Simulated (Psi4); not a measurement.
Run report: C2H6Si, excited-state calculation

The run: excited-state calculation of C2H6Si, SMILES C=C[SiH3]. Method and program: TDA (PBE)/def2-TZVPD, RKS (Psi4 1.11).

The geometry comes from this level: PBE0-D4/def2-TZVP.

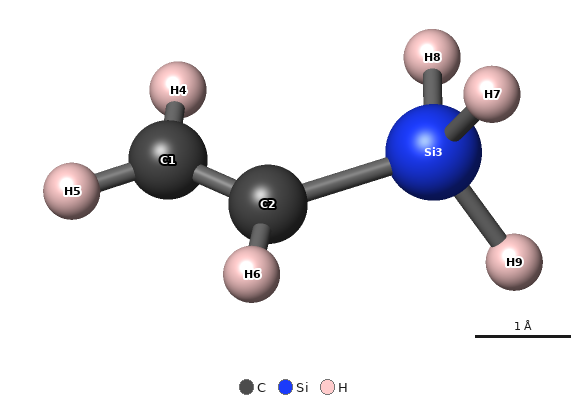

Fig. 1: The structure (ball-and-stick view, seen at a tilt; atoms are numbered from 1 in the order of the input).

## Results in brief

```tsv
quantity	value
outcome	converged
total energy	−369.047345 hartree
basis functions	171
HOMO	−6.91 eV
LUMO	−1.55 eV
dipole moment	0.74 D
lowest excitation	6.41 eV
hardware	1 thread of Intel Xeon @ 2.50GHz (Skylake/Cascade Lake), 16 GiB of memory available, shared host
wall time	1.8 min
peak memory	1.1 GiB
```

## Input (c2h6si.in)
```python
memory 1.6 GB

molecule {
  0 1
  C     -1.34869754     1.64443967    -1.98099990
  C     -0.13473747     1.34642986     0.19955508
  Si     1.05938047    -1.76122475     1.32299726
  H     -1.71152495     0.06236096    -3.23880160
  H     -2.03466812     3.47445045    -2.61065664
  H      0.16894152     3.00844399     1.37496473
  H      3.84710444    -1.68922618     1.68903721
  H      0.42216482    -3.72729581    -0.58071284
  H     -0.10053343    -2.44587252     3.79211341
  units au
  symmetry c1
}

set {
  basis                def2-TZVPD
  reference            rks
  puream               true
  scf_type             df
  dft_radial_points    99
  dft_spherical_points 590
  save_jk              true
}

from psi4.driver.procrouting.response.scf_response import tdscf_excitations
result, w = energy("pbe", return_wfn=True)
states = tdscf_excitations(w, states=3, tda=True)
print_variables()
```

Launch command:
```bash
psi4 -i c2h6si.in -o c2h6si.out -n 1
```

## Output
```
Psi4 1.11 release

   => Loading Basis Set <=

    Name: DEF2-TZVPD
    Role: ORBITAL
    Keyword: BASIS

         ---------------------------------------------------------
                                   SCF
                              RKS Reference
                        1 Threads,   1525 MiB Core
         ---------------------------------------------------------

  ==> Geometry <==

    Molecular point group: c1
    Full point group: C1

    Geometry (in Bohr), charge = 0, multiplicity = 1:

       Center              X                  Y                   Z               Mass
    ------------   -----------------  -----------------  -----------------  -----------------
         C           -1.562973159384     1.897967487810    -2.257874481847    12.000000000000
         C           -0.349013089384     1.599957677810    -0.077319501847    12.000000000000
         SI           0.845104850616    -1.507696932190     1.046122678153    27.976926534650
         H           -1.925800569384     0.315888777810    -3.515676181847     1.007825032230
         H           -2.248943739384     3.727978267810    -2.887531221847     1.007825032230
         H           -0.045334099384     3.261971807810     1.098090148153     1.007825032230
         H            3.632828820616    -1.435698362190     1.412162628153     1.007825032230
         H            0.207889200616    -3.473767992190    -0.857587421847     1.007825032230
         H           -0.314809049384    -2.192344702190     3.515238828153     1.007825032230

  Running in c1 symmetry.

  Rotational constants: A =      1.14623  B =      0.17629  C =      0.16128 [cm^-1]
  Rotational constants: A =  34363.08771  B =   5284.91895  C =   4834.96981 [MHz]
  Nuclear repulsion =   98.321908384891699

  Charge       = 0
  Multiplicity = 1
  Electrons    = 32
  Nalpha       = 16
  Nbeta        = 16

  ==> Algorithm <==

  SCF Algorithm Type is DF.
  DIIS enabled.
  MOM disabled.
  Fractional occupation disabled.
  Guess Type is SAD.
  Energy threshold   = 1.00e-06
  Density threshold  = 1.00e-06
  Integral threshold = 1.00e-12

  ==> Primary Basis <==

  Basis Set: DEF2-TZVPD
    Blend: DEF2-TZVPD
    Number of shells: 71
    Number of basis functions: 171
    Number of Cartesian functions: 189
    Spherical Harmonics?: true
    Max angular momentum: 3

  ==> DFT Potential <==

   => LibXC <=

    Version 7.1.2

   => Composite Functional: PBE <=

    PBE GGA Exchange-Correlation Functional

    Deriv               =              1
    GGA                 =           TRUE
    Meta                =          FALSE

    Exchange Hybrid     =          FALSE
    MP2 Hybrid          =          FALSE

   => Exchange Functionals <=

    1.0000     XC_GGA_X_PBE

   => Correlation Functionals <=

    1.0000     XC_GGA_C_PBE

   => LibXC Density Thresholds  <==

    XC_GGA_C_PBE:  1.00E-12
    XC_GGA_X_PBE:  1.00E-15

   => Molecular Quadrature <=

    Radial Scheme          =       TREUTLER
    Pruning Scheme         =           NONE
    Nuclear Scheme         =       TREUTLER

    Blocking Scheme        =         OCTREE
    BS radius alpha        =              1
    Pruning alpha          =              1
    Radial Points          =             99
    Spherical Points       =            590
    Total Points           =         502321
    Total Blocks           =           3563
    Max Points             =            256
    Max Functions          =            170
    Weights Tolerance      =       1.00E-15

   => Loading Basis Set <=

    Name: (DEF2-TZVPD AUX)
    Role: JKFIT
    Keyword: DF_BASIS_SCF

  ==> Integral Setup <==

  DFHelper Memory: AOs need 0.091 GiB; user supplied 0.091 GiB.
  SCF_SUBTYPE=INCORE selected. In-core MEM_DF algorithm will be used.
  Using in-core AOs.

  ==> MemDFJK: Density-Fitted J/K Matrices <==

    J tasked:                   Yes
    K tasked:                    No
    wK tasked:                   No
    Memory [MiB]:                92
    Algorithm:                 Core
    Schwarz Cutoff:           1E-12
    Mask sparsity (%):       0.6840
    Fitting Condition:        1E-10

   => Auxiliary Basis Set <=

  Basis Set: (DEF2-TZVPD AUX)
    Blend: DEF2-UNIVERSAL-JKFIT
    Number of shells: 124
    Number of basis functions: 386
    Number of Cartesian functions: 453
    Spherical Harmonics?: true
    Max angular momentum: 4

  Cached 33.3% of DFT collocation blocks in 0.716 [GiB].

  Minimum eigenvalue in the overlap matrix is 1.0069377818E-05.
  Reciprocal condition number of the overlap matrix is 9.3354841332E-07.
    Using symmetric orthogonalization.

  ==> Pre-Iterations <==

  SCF Guess: Superposition of Atomic Densities via on-the-fly atomic UHF (no occupation information).

   -------------------------
    Irrep   Nso     Nmo
   -------------------------
     A        171     171
   -------------------------
    Total     171     171
   -------------------------

  ==> Iterations <==

                           Total Energy        Delta E     RMS |[F,P]|

   @DF-RKS iter SAD:  -368.46318628514729   -3.68463e+02   0.00000e+00
   @DF-RKS iter   1:  -368.61187558410631   -1.48689e-01   5.35131e-03 DIIS/ADIIS
   @DF-RKS iter   2:  -367.69755317476836    9.14322e-01   8.44772e-03 DIIS/ADIIS
   @DF-RKS iter   3:  -369.03085972092890   -1.33331e+00   9.57745e-04 DIIS/ADIIS
   @DF-RKS iter   4:  -369.04058481700594   -9.72510e-03   6.66930e-04 DIIS/ADIIS
   @DF-RKS iter   5:  -369.04405284389145   -3.46803e-03   4.44702e-04 DIIS/ADIIS
   @DF-RKS iter   6:  -369.04730444707559   -3.25160e-03   4.59858e-05 DIIS
   @DF-RKS iter   7:  -369.04734315849396   -3.87114e-05   9.59072e-06 DIIS
   @DF-RKS iter   8:  -369.04734478494902   -1.62646e-06   1.92173e-06 DIIS
   @DF-RKS iter   9:  -369.04734485785110   -7.29021e-08   3.70437e-07 DIIS
  Energy and wave function converged.

  ==> Post-Iterations <==

   Electrons on quadrature grid:
      Ntotal   =   32.0000000968 ; deviation = 9.678e-08

    Orbital Energies [Eh]
    ---------------------

    Doubly Occupied:

       1A    -65.391194     2A     -9.894354     3A     -9.886209
       4A     -5.040786     5A     -3.450670     6A     -3.450432
       7A     -3.450101     8A     -0.699640     9A     -0.533947
      10A     -0.472276    11A     -0.412778    12A     -0.364077
      13A     -0.313615    14A     -0.303235    15A     -0.282458
      16A     -0.254036

    Virtual:

      17A     -0.056827    18A     -0.010183    19A      0.005978
      20A      0.009958    21A      0.021597    22A      0.024717
      23A      0.026293    24A      0.068017    25A      0.077441
      26A      0.082304    27A      0.085535    28A      0.090538
      29A      0.108652    30A      0.126556    31A      0.140910
      32A      0.143733    33A      0.155711    34A      0.156227
      35A      0.169413    36A      0.180350    37A      0.185881
      38A      0.201986    39A      0.208296    40A      0.208676
      41A      0.221277    42A      0.233567    43A      0.242689
      44A      0.258589    45A      0.271900    46A      0.276886
      47A      0.288313    48A      0.290296    49A      0.299946
      50A      0.317058    51A      0.321501    52A      0.328506
      53A      0.348307    54A      0.354837    55A      0.361844
      56A      0.364917    57A      0.373105    58A      0.394171
      59A      0.397637    60A      0.398756    61A      0.413236
      62A      0.414422    63A      0.430285    64A      0.441746
      65A      0.455818    66A      0.472175    67A      0.476912
      68A      0.499195    69A      0.522392    70A      0.546279
      71A      0.555725    72A      0.564080    73A      0.571353
      74A      0.584187    75A      0.621166    76A      0.632971
      77A      0.665050    78A      0.671248    79A      0.686233
      80A      0.690154    81A      0.705657    82A      0.727776
      83A      0.743731    84A      0.750555    85A      0.830378
      86A      0.835800    87A      0.904038    88A      0.908206
      89A      0.952447    90A      0.988048    91A      0.995457
      92A      1.051723    93A      1.061085    94A      1.116466
      95A      1.117461    96A      1.130294    97A      1.132705
      98A      1.169030    99A      1.198713   100A      1.222929
     101A      1.321789   102A      1.350350   103A      1.372259
     104A      1.393308   105A      1.422746   106A      1.481897
     107A      1.483976   108A      1.544929   109A      1.556028
     110A      1.658210   111A      1.708737   112A      1.716849
     113A      1.785120   114A      1.788539   115A      1.796826
     116A      1.838180   117A      1.849078   118A      1.857166
     119A      1.877576   120A      1.929152   121A      1.954796
     122A      1.955773   123A      1.991726   124A      1.998982
     125A      2.058349   126A      2.142386   127A      2.194043
     128A      2.297603   129A      2.341747   130A      2.387227
     131A      2.432135   132A      2.436939   133A      2.460828
     134A      2.581837   135A      2.584158   136A      2.623465
     137A      2.704514   138A      2.724836   139A      2.810236
     140A      2.842088   141A      2.855639   142A      2.879592
     143A      2.902142   144A      2.915645   145A      2.974718
     146A      3.055863   147A      3.074942   148A      3.152360
     149A      3.162048   150A      3.182601   151A      3.276489
     152A      3.298578   153A      3.370565   154A      3.410585
     155A      3.434779   156A      3.604292   157A      3.626337
     158A      3.707043   159A      4.074421   160A      4.225023
     161A      4.299390   162A      4.307688   163A      4.539326
     164A      4.603368   165A      4.793285   166A      6.168542
     167A      6.215514   168A      6.493719   169A     11.170291
     170A     21.994899   171A     22.485079

    Final Occupation by Irrep:
              A
    DOCC [    16 ]
    NA   [    16 ]
    NB   [    16 ]

  @DF-RKS Final Energy:  -369.04734485785110

   => Energetics <=

    Nuclear Repulsion Energy =             98.3219083848916995
    One-Electron Energy =                -702.3727549128154806
    Two-Electron Energy =                 268.6984205294220942
    DFT Exchange-Correlation Energy =     -33.6949188593493929
    Empirical Dispersion Energy =           0.0000000000000000
    VV10 Nonlocal Energy =                  0.0000000000000000
    Total Energy =                       -369.0473448578511011

Computation Completed

Properties will be evaluated at   0.000000,   0.000000,   0.000000 [a0]

Properties computed using the SCF density matrix

 Multipole Moments:

 ------------------------------------------------------------------------------------
     Multipole            Electronic (a.u.)      Nuclear  (a.u.)        Total (a.u.)
 ------------------------------------------------------------------------------------

 L = 1.  Multiply by 2.5417464519 to convert [e a0] to [Debye]
 Dipole X            :          0.2244905           -0.3346190           -0.1101286
 Dipole Y            :          0.1569613            0.0838217            0.2407830
 Dipole Z            :          0.4804250           -0.6007496           -0.1203246
 Magnitude           :                                                    0.2908312

 ------------------------------------------------------------------------------------

	total time  =         44 seconds =       0.73 minutes

******************************************************************************************
**********                               WARNING                                **********
**********       The names of excited state variables changed between 1.5       **********
**********     and 1.6. For a quick solution, remove the symmetry specifier     **********
**********   from the variable name. For full details, see 'Notes on Psivars'   **********
**********                        in the documentation.                         **********
******************************************************************************************

         ---------------------------------------------------------
                         TDSCF excitation energies
         ---------------------------------------------------------

  ==> Options <==

     Residual threshold  : 1.0000e-04
     Initial guess       : denominators
     Reference           : RHF
     Solver type         : TDA (Davidson)

  ==> Requested Excitations <==

      3 singlet states with A symmetry

  ==> Seeking the lowest 3 singlet states with A symmetry

                         Generalized Davidson Solver

  ==> Options <==

    Max number of iterations        = 60
    Eigenvector tolerance           = 1.0000e-04
    Max number of expansion vectors = 600

  => Iterations <=
                           Max[D[value]]     Max[|R|]   # vectors
  DavidsonSolver iter   1:   2.51525e-01  4.61785e-02     12
  DavidsonSolver iter   2:   2.83686e-03  9.95342e-03     15
  DavidsonSolver iter   3:   8.77946e-05  9.99193e-04     18
  DavidsonSolver iter   4:   8.94726e-07  9.62024e-05     21      Converged

******************************************************************************************
**********                               WARNING                                **********
**********  Length-gauge rotatory strengths are **NOT** gauge-origin invariant  **********
******************************************************************************************

                                    Excitation Energy         Total Energy        Oscillator Strength             Rotatory Strength
     #   Sym: GS->ES (Trans)        au              eV              au          au (length)    au (velocity)    au (length)    au (velocity)
    ---- -------------------- --------------- --------------- --------------- --------------- --------------- --------------- ---------------
     1        A->A (1 A)       0.23549         6.40814        -368.81185       0.0023          0.0017         -0.0002         -0.0001
     2        A->A (1 A)       0.24475         6.66004        -368.80259       0.0084          0.0121         -0.0001         -0.0001
     3        A->A (1 A)       0.24866         6.76647        -368.79868       0.0008          0.0012         -0.0001          0.0001

Contributing excitations
Only contributions with abs(coeff) > 1.00e-01 will be printed:

Excited State    1 (1 A):   0.23549 au   193.48 nm f = 0.0023
  Sums of squares: Xssq =  1.000000e+00
     14a  ->  17a    -0.118861 ( 1.413%)
     15a  ->  17a     0.974579 (94.980%)
     16a  ->  18a    -0.128069 ( 1.640%)

Excited State    2 (1 A):   0.24475 au   186.16 nm f = 0.0084
  Sums of squares: Xssq =  1.000000e+00
     14a  ->  17a    -0.188318 ( 3.546%)
     15a  ->  17a     0.100154 ( 1.003%)
     16a  ->  18a     0.975860 (95.230%)

Excited State    3 (1 A):   0.24866 au   183.23 nm f = 0.0008
  Sums of squares: Xssq =  1.000000e+00
     14a  ->  17a     0.968352 (93.770%)
     15a  ->  17a     0.132352 ( 1.752%)
     16a  ->  18a     0.171518 ( 2.942%)

******************************************************************************************
**********                               WARNING                                **********
**********       The names of excited state variables changed between 1.5       **********
**********     and 1.6. For a quick solution, remove the symmetry specifier     **********
**********   from the variable name. For full details, see 'Notes on Psivars'   **********
**********                        in the documentation.                         **********
******************************************************************************************

  Variable Map:
  ----------------------------------------------------------------------------
  "CURRENT ENERGY"              =>    -369.047344857851
  "CURRENT REFERENCE ENERGY"    =>    -369.047344857851
  "DD SOLVATION ENERGY"         =>       0.000000000000
  "DFT FUNCTIONAL TOTAL ENERGY" =>    -369.047344857851
  "DFT TOTAL ENERGY"            =>    -369.047344857851
  "DFT VV10 ENERGY"             =>       0.000000000000
  "DFT XC ENERGY"               =>     -33.694918859349
  "GRID ELECTRONS ALPHA"        =>      16.000000048389
  "GRID ELECTRONS BETA"         =>      16.000000048389
  "GRID ELECTRONS TOTAL"        =>      32.000000096777
  "NUCLEAR REPULSION ENERGY"    =>      98.321908384892
  "ONE-ELECTRON ENERGY"         =>    -702.372754912815
  "PCM POLARIZATION ENERGY"     =>       0.000000000000
  "PE ENERGY"                   =>       0.000000000000
  "SCF ITERATION ENERGY"        =>    -369.047344857851
  "SCF ITERATIONS"              =>       9.000000000000
  "SCF TOTAL ENERGY"            =>    -369.047344857851
  "TWO-ELECTRON ENERGY"         =>     268.698420529422
  "XC GRID RADIAL POINTS"       =>      99.000000000000
  "XC GRID SPHERICAL POINTS"    =>     590.000000000000
  "XC GRID TOTAL POINTS"        =>  502321.000000000000

  Array Variable Map:
  ----------------------------------------------------------------------------
  "CURRENT DIPOLE"              =>      -0.110128558597 ... -0.120324617674 1 by 3
  "SCF DIPOLE"                  =>      -0.110128558597 ... -0.120324617674 1 by 3
  "SCF TOTAL ENERGIES"          =>    -368.463186285147 ... -369.047344857851 1 by 10

    Psi4 run time: 0:01:47.94
```

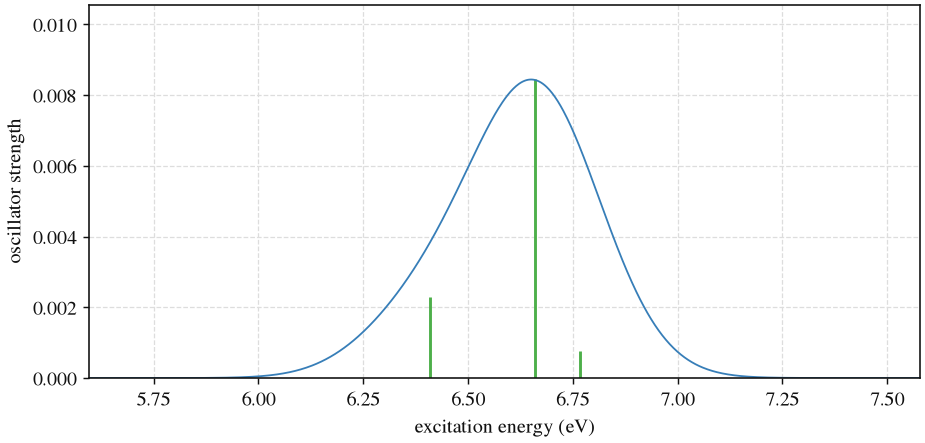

Fig. 2: Computed excitations as sticks (degenerate states added up, dark ones marked on the axis), with a Gaussian envelope of 0.35 eV full width at half maximum, scaled to the tallest. Of the 3 states the lowest lies at 6.41 eV (f = 0.002); the strongest line is at 6.66 eV, or 186 nm (f = 0.008).

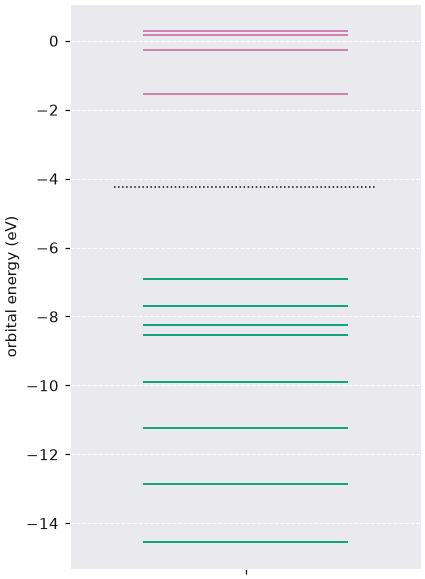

Fig. 3: Orbital energies near the frontier; the dotted line parts filled from empty levels, and levels within 0.02 eV of each other stand side by side. Highest filled −6.91 eV, lowest empty −1.55 eV, 5.36 eV apart.
